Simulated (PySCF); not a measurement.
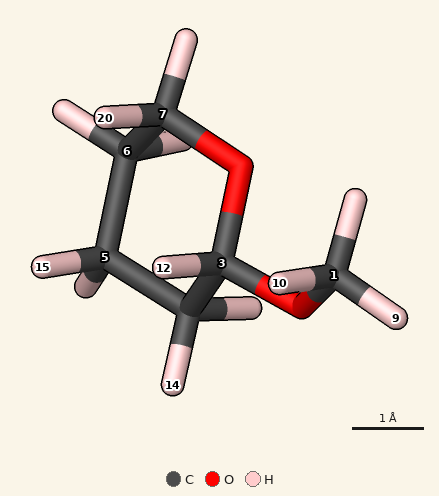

Fig. 1: The structure as given in the input (stick view, seen at a tilt; atoms are numbered from 1 in the order of the input).

## NMR shielding calculation of C6H12O2

- system: C6H12O2
- method: GIAO PBE0/pcSseg-1 NMR shielding, non-relativistic, gas phase (PySCF 2.14.0)

The geometry comes from this level: PBE0-D3(BJ)/def2-SVP. Figures and captions count atoms from 1; the log counts them from 0 in places.

### The input
```
{"job": {"xc": "PBE0", "basis": "pcSseg-1", "kind": "nmr", "pop": false}, "charge": 0, "multiplicity": 1}
C      2.793686     0.784653     0.716353
O      1.998348     0.358758    -0.356791
C      0.756423    -0.104445     0.003639
C      0.047469    -0.632911    -1.227537
C     -1.377358    -1.051111    -0.881292
C     -2.096925     0.076349    -0.148809
C     -1.251138     0.561757     1.017731
O      0.029602     0.948294     0.591736
H      3.766741     1.083177     0.304377
H      2.953231    -0.030832     1.448723
H      2.343107     1.641778     1.242471
H      0.851426    -0.920042     0.765347
H      0.048172     0.181937    -1.970230
H      0.628736    -1.467060    -1.649253
H     -1.348162    -1.945383    -0.232054
H     -1.925557    -1.346026    -1.789686
H     -3.085489    -0.249962     0.212868
H     -2.262991     0.921979    -0.837127
H     -1.700323     1.439902     1.505169
H     -1.174150    -0.240131     1.783639
```

The first line tells a small driver script what to run in PySCF; the rest is the geometry in Å.

Launched with:
```bash
OMP_NUM_THREADS=1 python <driver script> task.json out
```

### Log
```
coarse grid: 16128 points
cycle   1  E = -385.6332299112  dE =  1.088e+00  |g| = 7.470e-01  |ddm| = 3.791e+00
cycle   2  E = -385.5415367182  dE =  9.169e-02  |g| = 1.046e+00  |ddm| = 1.500e+00
cycle   3  E = -385.7381028177  dE = -1.966e-01  |g| = 8.621e-02  |ddm| = 9.676e-01
cycle   4  E = -385.7392357424  dE = -1.133e-03  |g| = 3.971e-02  |ddm| = 8.743e-02
cycle   5  E = -385.7395852506  dE = -3.495e-04  |g| = 8.141e-03  |ddm| = 3.676e-02
cycle   6  E = -385.7395960963  dE = -1.085e-05  |g| = 3.071e-03  |ddm| = 7.182e-03
cycle   7  E = -385.7395976654  dE = -1.569e-06  |g| = 5.768e-04  |ddm| = 2.338e-03
final grid: 154128 points
cycle   8  E = -385.8098385928  dE = -3.819e-05  |g| = 1.404e-02  |ddm| = 3.248e-02
cycle   9  E = -385.8098019513  dE =  3.664e-05  |g| = 2.011e-02  |ddm| = 2.167e-02
cycle  10  E = -385.8098756378  dE = -7.369e-05  |g| = 1.215e-03  |ddm| = 1.346e-02
cycle  11  E = -385.8098759702  dE = -3.324e-07  |g| = 2.047e-04  |ddm| = 1.351e-03
cycle  12  E = -385.8098759784  dE = -8.224e-09  |g| = 6.509e-05  |ddm| = 2.393e-04
cycle  13  E = -385.8098759791  dE = -6.781e-10  |g| = 3.088e-05  |ddm| = 7.922e-05
```

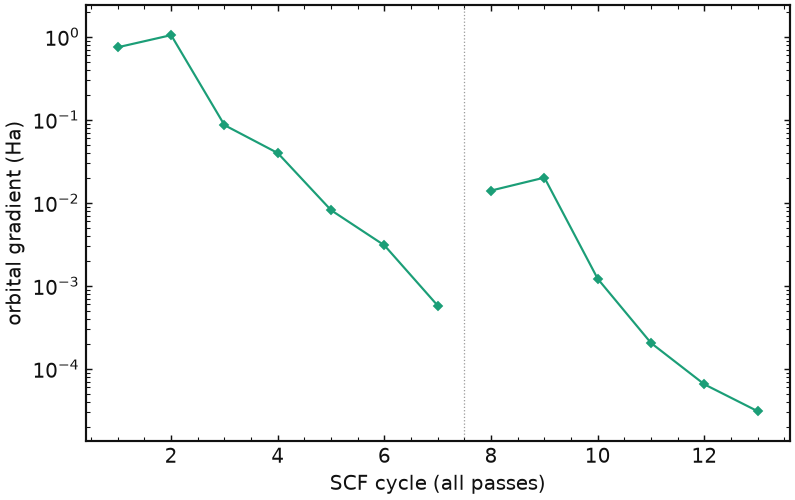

Fig. 2: Convergence of the self-consistent field: orbital gradient against the SCF cycle. The dotted line marks the change from a coarse to the final integration grid. The first 7 cycles use a coarse grid, the final grid takes over at cycle 8, and the field converges after 13 cycles in all.

```
converged SCF energy = -385.8098759791

GIAO shielding tensors (ppm)
atom      isotropic    diamagn.    paramagn.     s11        s22        s33       span
  0 C      129.036     243.413    -114.378     94.132    111.442    181.533     87.401
  1 O      267.640     396.127    -128.486    216.217    270.880    315.825     99.608
  2 C       80.600     243.834    -163.234     66.288     77.895     97.618     31.331
  3 C      151.008     247.406     -96.399    143.242    147.708    162.072     18.830
  4 C      159.806     247.525     -87.719    154.512    159.261    165.647     11.135
  5 C      156.978     248.675     -91.698    148.400    157.449    165.084     16.685
  6 C      117.561     243.377    -125.816     91.134    108.474    153.076     61.942
  7 O      249.749     401.143    -151.393    207.461    229.828    311.959    104.498
  8 H       27.784      27.228       0.556     23.702     25.425     34.226     10.523
  9 H       28.415      28.566      -0.151     24.869     25.721     34.655      9.785
 10 H       27.408      29.227      -1.819     22.431     26.335     33.458     11.027
 11 H       27.429      32.560      -5.131     25.142     26.974     30.169      5.027
 12 H       29.970      30.968      -0.999     26.276     29.157     34.475      8.199
 13 H       29.827      30.421      -0.594     25.314     28.674     35.493     10.179
 14 H       29.981      30.528      -0.547     26.324     28.061     35.559      9.235
 15 H       29.635      28.993       0.642     24.757     27.238     36.911     12.154
 16 H       30.232      28.783       1.448     26.115     27.516     37.065     10.950
 17 H       29.902      29.982      -0.080     26.396     27.563     35.749      9.353
 18 H       27.382      28.832      -1.451     22.470     26.637     33.039     10.568
 19 H       28.046      30.228      -2.182     23.126     27.617     33.393     10.267
```

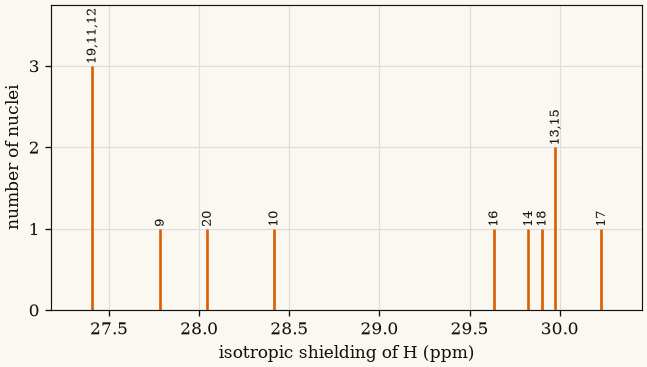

Fig. 3: Isotropic shieldings of the hydrogen nuclei in this fixed geometry, labelled by atom number; shielding grows to the right, so chemical shift grows to the left. The least shielded is H19 (27.4 ppm), the most shielded H17 (30.2 ppm).

### Key numbers

| quantity | value |
| --- | --- |
| outcome | converged |
| total energy | −385.809876 hartree |
| HOMO | −7.27 eV |
| LUMO | 1.50 eV |
| dipole moment | 1.67 D |
| isotropic shielding, C | 80.6 to 159.8 ppm |
| isotropic shielding, O | 249.7 to 267.6 ppm |
| isotropic shielding, H | 27.4 to 30.2 ppm |
| hardware | 1 CPU thread, shared host |
| wall time | 30 s |
| peak memory | 1 GiB |

Hardware used: one thread of Arm Neoverse V2. The machine was shared with other jobs.
